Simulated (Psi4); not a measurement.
**TiHCl3O (SMILES Cl[Ti](Cl)(Cl)O) at B3LYP/6-31G(d) (Cartesian functions)**

Aim: the vertical singlet–triplet gap of TiHCl3O at B3LYP/6-31G* (Cartesian functions), from 2 runs. 

The calculation is run with Psi4 1.11.

## Step 1: Starting point

TiHCl3O has 6 atoms, charge 0, and is taken as a singlet. SMILES: `Cl[Ti](Cl)(Cl)O`. The shape is that of a PBE0-D4/def2-TZVP optimisation.

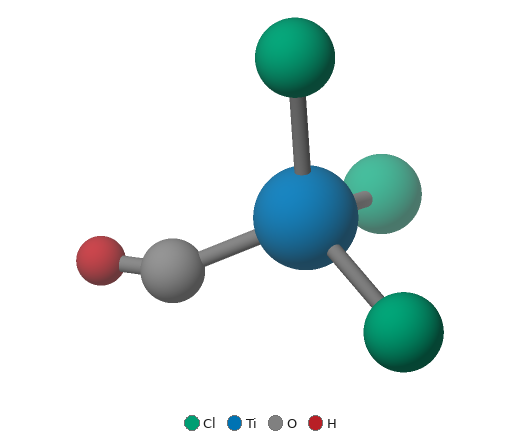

The structure, seen from a chosen angle (chlorine teal, titanium blue, oxygen grey, hydrogen red).

## Step 2: The energy at B3LYP/6-31G(d) (Cartesian functions)

The input, calc.py:

```python
import psi4

psi4.set_memory('2200 MB')
psi4.set_num_threads(1)
psi4.core.set_output_file('cl3hoti.out', False)

m = psi4.geometry("""
0 1
Cl
Ti 1 2.178993
Cl 2 2.178883 1 108.52943
Cl 2 2.17971 3 110.27077 1 -120.8943
O 2 1.744728 3 109.12654 1 118.83634
H 5 0.957836 2 146.86831 3 -58.12783
units angstrom
symmetry c1
""")

psi4.set_options(dict(puream=False, e_convergence=1e-09, d_convergence=1e-08, scf_type='pk', dft_radial_points=99, dft_spherical_points=590))

E, wfn = psi4.energy('b3lyp/6-31G*', return_wfn=True)
psi4.oeprop(wfn, 'DIPOLE', 'LOWDIN_CHARGES', 'WIBERG_LOWDIN_INDICES')
print(f'b3lyp/6-31G* energy: {E:.10f} Eh')
```

Launch:

```bash
python calc.py
```

cl3hoti.out:

```text
=> Loading Basis Set <=

    Name: 6-31G*
    Role: ORBITAL
    Keyword: BASIS

         ---------------------------------------------------------
                                   SCF
                              RKS Reference
                        1 Threads,   2098 MiB Core
         ---------------------------------------------------------

  ==> Geometry <==

    Molecular point group: c1
    Full point group: C1

    Geometry (in Angstrom), charge = 0, multiplicity = 1:

       Center              X                  Y                   Z               Mass
    ------------   -----------------  -----------------  -----------------  -----------------
         CL          -0.210995079839     0.129624685808    -2.085859811011    34.968852682000
         TI          -0.210995079839     0.129624685808     0.093133188989    47.947941980000
         CL          -0.210995079839    -1.936306210119     0.785564168178    34.968852682000
         CL           1.543604482317     1.179292560776     0.848588953970    34.968852682000
         O           -1.655007484633     0.924318405116     0.665292136554    15.994914619570
         H           -2.612638774106     0.932147272268     0.683480736201     1.007825032230

  Running in c1 symmetry.

  Rotational constants: A =      0.05330  B =      0.05219  C =      0.03794 [cm^-1]
  Rotational constants: A =   1597.97072  B =   1564.55103  C =   1137.40558 [MHz]
  Nuclear repulsion =  537.727189304694207

  Charge       = 0
  Multiplicity = 1
  Electrons    = 82
  Nalpha       = 41
  Nbeta        = 41

  ==> Algorithm <==

  SCF Algorithm Type is PK.
  DIIS enabled.
  MOM disabled.
  Fractional occupation disabled.
  Guess Type is SAD.
  Energy threshold   = 1.00e-09
  Density threshold  = 1.00e-08
  Integral threshold = 1.00e-12

  ==> Primary Basis <==

  Basis Set: 6-31G*
    Blend: 6-31G*
    Number of shells: 44
    Number of basis functions: 113
    Number of Cartesian functions: 113
    Spherical Harmonics?: false
    Max angular momentum: 3

  ==> DFT Potential <==

   => LibXC <=

    Version 7.1.2

   => Composite Functional: B3LYP <=

    B3LYP Hyb-GGA Exchange-Correlation Functional

    Deriv               =              1
    GGA                 =           TRUE
    Meta                =          FALSE

    Exchange Hybrid     =           TRUE
    MP2 Hybrid          =          FALSE

   => Exchange Functionals <=

    0.0800   Slater exchange
    0.7200         Becke 88

   => Exact (HF) Exchange <=

    0.2000               HF

   => Correlation Functionals <=

    0.1900   Vosko, Wilk & Nusair (VWN5_RPA)
    0.8100   Lee, Yang & Parr

   => LibXC Density Thresholds  <==

    XC_HYB_GGA_XC_B3LYP:  1.00E-15

   => Molecular Quadrature <=

    Radial Scheme          =       TREUTLER
    Pruning Scheme         =           NONE
    Nuclear Scheme         =       TREUTLER

    Blocking Scheme        =         OCTREE
    BS radius alpha        =              1
    Pruning alpha          =              1
    Radial Points          =             99
    Spherical Points       =            590
    Total Points           =         335535
    Total Blocks           =           2572
    Max Points             =            256
    Max Functions          =            109
    Weights Tolerance      =       1.00E-15

  ==> Integral Setup <==

  Using in-core PK algorithm.
   Calculation information:
      Number of atoms:                   6
      Number of AO shells:              44
      Number of primitives:            143
      Number of atomic orbitals:       113
      Number of basis functions:       113

      Integral cutoff                 1.00e-12
      Number of threads:                 1

  Performing in-core PK
  Using 41492922 doubles for integral storage.
  We computed 387367 shell quartets total.
  Whereas there are 490545 unique shell quartets.

  ==> DiskJK: Disk-Based J/K Matrices <==

    J tasked:                  Yes
    K tasked:                  Yes
    wK tasked:                  No
    Memory [MiB]:             1243
    Schwarz Cutoff:          1E-12

  Cached 33.4% of DFT collocation blocks in 0.248 [GiB].

  Minimum eigenvalue in the overlap matrix is 5.7460664301E-03.
  Reciprocal condition number of the overlap matrix is 9.4391689434E-04.
    Using symmetric orthogonalization.

  ==> Pre-Iterations <==

  SCF Guess: Superposition of Atomic Densities via on-the-fly atomic UHF (no occupation information).

   -------------------------
    Irrep   Nso     Nmo
   -------------------------
     A        113     113
   -------------------------
    Total     113     113
   -------------------------

  ==> Iterations <==

                        Total Energy        Delta E     RMS |[F,P]|

   @RKS iter SAD: -2305.31211851520720   -2.30531e+03   0.00000e+00
   @RKS iter   1: -2305.72561647940847   -4.13498e-01   8.39748e-03 ADIIS/DIIS
   @RKS iter   2: -2296.68094926109825    9.04467e+00   4.61779e-02 ADIIS/DIIS
   @RKS iter   3: -2305.82524336817414   -9.14429e+00   7.58772e-03 ADIIS/DIIS
   @RKS iter   4: -2306.06410681725038   -2.38863e-01   2.56715e-03 ADIIS/DIIS
   @RKS iter   5: -2306.09938766131063   -3.52808e-02   6.28347e-04 ADIIS/DIIS
   @RKS iter   6: -2306.10158630970955   -2.19865e-03   1.23324e-04 ADIIS/DIIS
   @RKS iter   7: -2306.10166961222876   -8.33025e-05   2.82396e-05 DIIS
   @RKS iter   8: -2306.10167401737135   -4.40514e-06   5.69840e-06 DIIS
   @RKS iter   9: -2306.10167422579389   -2.08423e-07   1.59745e-06 DIIS
   @RKS iter  10: -2306.10167424490737   -1.91135e-08   6.15150e-07 DIIS
   @RKS iter  11: -2306.10167424748897   -2.58160e-09   1.21311e-07 DIIS
   @RKS iter  12: -2306.10167424757992   -9.09495e-11   2.41269e-08 DIIS
   @RKS iter  13: -2306.10167424758629   -6.36646e-12   5.76342e-09 DIIS
  Energy and wave function converged.

  ==> Post-Iterations <==

   Electrons on quadrature grid:
      Ntotal   =   82.0000027272 ; deviation = 2.727e-06

    Orbital Energies [Eh]
    ---------------------

    Doubly Occupied:

       1A   -178.975434     2A   -101.552511     3A   -101.552343
       4A   -101.549694     5A    -20.022164     6A    -19.210826
       7A    -16.735216     8A    -16.734749     9A    -16.734605
      10A     -9.472152    11A     -9.471983    12A     -9.469361
      13A     -7.231017    14A     -7.230851    15A     -7.228563
      16A     -7.228400    17A     -7.228301    18A     -7.228284
      19A     -7.228110    20A     -7.225838    21A     -7.225346
      22A     -2.479967    23A     -1.597018    24A     -1.589860
      25A     -1.589411    26A     -1.024145    27A     -0.827323
      28A     -0.819206    29A     -0.817342    30A     -0.557995
      31A     -0.407802    32A     -0.405614    33A     -0.400269
      34A     -0.388960    35A     -0.387557    36A     -0.369731
      37A     -0.366102    38A     -0.362025    39A     -0.336204
      40A     -0.335288    41A     -0.329145

    Virtual:

      42A     -0.126138    43A     -0.121982    44A     -0.100025
      45A     -0.092872    46A     -0.082195    47A     -0.014171
      48A      0.024375    49A      0.036940    50A      0.037787
      51A      0.128607    52A      0.177102    53A      0.204370
      54A      0.210277    55A      0.210753    56A      0.348068
      57A      0.410938    58A      0.411406    59A      0.439384
      60A      0.439836    61A      0.490467    62A      0.515655
      63A      0.530441    64A      0.532187    65A      0.548713
      66A      0.549318    67A      0.556687    68A      0.646998
      69A      0.656924    70A      0.678268    71A      0.782211
      72A      0.784262    73A      0.820713    74A      0.821434
      75A      0.841274    76A      0.848271    77A      0.852067
      78A      0.852136    79A      0.853207    80A      0.856287
      81A      0.867310    82A      0.885502    83A      0.916363
      84A      0.962795    85A      1.028470    86A      1.050908
      87A      1.084870    88A      1.120658    89A      1.142575
      90A      1.284442    91A      1.289035    92A      1.317120
      93A      1.372841    94A      1.563786    95A      1.607075
      96A      1.718345    97A      1.722066    98A      1.781817
      99A      1.827841   100A      2.001774   101A      2.006103
     102A      2.040788   103A      2.069518   104A      2.073411
     105A      2.155518   106A      2.386614   107A      2.568794
     108A      3.008775   109A      3.767010   110A      4.245674
     111A      4.246638   112A      4.259646   113A      5.215202

    Final Occupation by Irrep:
              A
    DOCC [    41 ]
    NA   [    41 ]
    NB   [    41 ]

  @RKS Final Energy: -2306.10167424758629

   => Energetics <=

    Nuclear Repulsion Energy =            537.7271893046942068
    One-Electron Energy =               -4246.0978646388666675
    Two-Electron Energy =                1511.6947458794759314
    DFT Exchange-Correlation Energy =    -109.4257447928900433
    Empirical Dispersion Energy =           0.0000000000000000
    VV10 Nonlocal Energy =                  0.0000000000000000
    Total Energy =                      -2306.1016742475862884

Computation Completed

Properties will be evaluated at   0.000000,   0.000000,   0.000000 [a0]

Properties computed using the SCF density matrix

 Multipole Moments:

 ------------------------------------------------------------------------------------
     Multipole            Electronic (a.u.)      Nuclear  (a.u.)        Total (a.u.)
 ------------------------------------------------------------------------------------

 L = 1.  Multiply by 2.5417464519 to convert [e a0] to [Debye]
 Dipole X            :          1.5650796           -2.6969168           -1.1318372
 Dipole Y            :         -0.7120386            0.9690992            0.2570607
 Dipole Z            :         -0.5149657            0.7100349            0.1950692
 Magnitude           :                                                    1.1769399

 ------------------------------------------------------------------------------------

	total time  =         14 seconds =       0.23 minutes

Properties will be evaluated at   0.000000,   0.000000,   0.000000 [a0]
OEProp: No title given, name of density matrix used for the following properties is 'SCF density'

 Multipole Moments:

 ------------------------------------------------------------------------------------
     Multipole            Electronic (a.u.)      Nuclear  (a.u.)        Total (a.u.)
 ------------------------------------------------------------------------------------

 L = 1.  Multiply by 2.5417464519 to convert [e a0] to [Debye]
 Dipole X            :          1.5650796           -2.6969168           -1.1318372
 Dipole Y            :         -0.7120386            0.9690992            0.2570607
 Dipole Z            :         -0.5149657            0.7100349            0.1950692
 Magnitude           :                                                    1.1769399

 ------------------------------------------------------------------------------------
  Lowdin Charges: (a.u.)
   Center  Symbol    Alpha    Beta     Spin     Total
       1    CL     8.54310  8.54310  0.00000 -0.08620
       2    TI    10.79808 10.79808  0.00000  0.40385
       3    CL     8.54611  8.54611  0.00000 -0.09221
       4    CL     8.55055  8.55055  0.00000 -0.10109
       5     O     4.26004  4.26004  0.00000 -0.52009
       6     H     0.30213  0.30213  0.00000  0.39574

  Total alpha = 41.00000, Total beta = 41.00000, Total charge = -0.00000

  Wiberg Bond Indices using Orthogonal Lowdin Orbitals:

  Irrep: 1 Size: 6 x 6

                 1                   2                   3                   4                   5

    1     0.00000000000000     1.49541083984695     0.03750493338499     0.03596972633998     0.03200905819791
    2     1.49541083984695     0.00000000000000     1.49072291024996     1.47749149679355     1.49038507544972
    3     0.03750493338499     1.49072291024996     0.00000000000000     0.03628910967936     0.03218038157555
    4     0.03596972633998     1.47749149679355     0.03628910967936     0.00000000000000     0.03779398676923
    5     0.03200905819791     1.49038507544972     0.03218038157555     0.03779398676923     0.00000000000000
    6     0.00291937029043     0.04118434212866     0.00299402228513     0.00112640195583     0.80825047547614

                 6

    1     0.00291937029043
    2     0.04118434212866
    3     0.00299402228513
    4     0.00112640195583
    5     0.80825047547614
    6     0.00000000000000

  Atomic Valences:

 #  #
 Irrep: 1
      1:    1.603813928060256
      2:    5.995194664468829
      3:    1.599691357174980
      4:    1.588670721537950
      5:    2.400618977468552
      6:    0.856474612136185
```

The script printed:

```text
b3lyp/6-31G* energy: -2306.1016742476 Eh
```

Run time: 14 s. Hardware: 1 thread of Intel Xeon 6975P-C (Granite Rapids), shared host; peak memory 0.81 GiB.

(Continued in part 2 of 2.)
